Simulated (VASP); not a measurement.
# Electron bands of 2H-WTe₂ bilayer

2H-WTe₂ bilayer, with a = 3.535 Å in the plane. The bands below were computed with r²SCAN in VASP (a plane-wave cutoff of 350 eV and 12 × 12 × 1 k-points). Dots are the computed points. Zero is the top of the valence band.

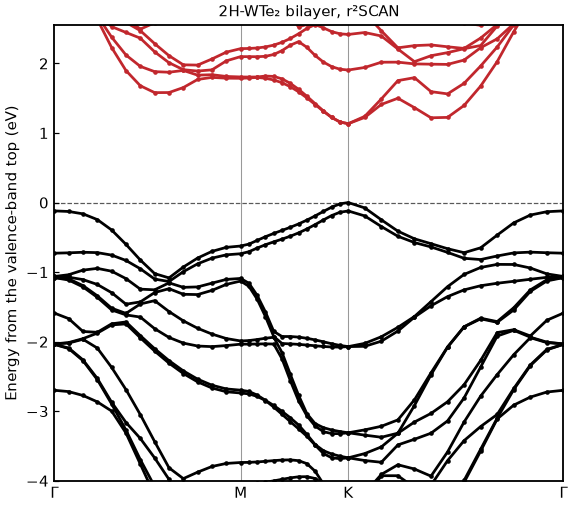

Both band edges lie at K on this path. The gap is 1.13 eV and direct on this path, to within 0.01 eV. Spin–orbit coupling is left out.

| point | highest filled (eV) | lowest empty (eV) | difference (eV) |
| --- | --- | --- | --- |
| Γ | −0.12 | 3.19 | 3.31 |
| M | −0.62 | 1.79 | 2.41 |
| K | 0.00 | 1.13 | 1.13 |

Some of these levels lie outside the frame of the plot.

Run time: 1.8 min on 4 MPI ranks of AMD EPYC 9R45 (Zen 5), shared host (VASP, SCF and bands, r2SCAN+rVV10, Te2W, 6 atoms, k-mesh 12×12×1, cutoff 350 eV).
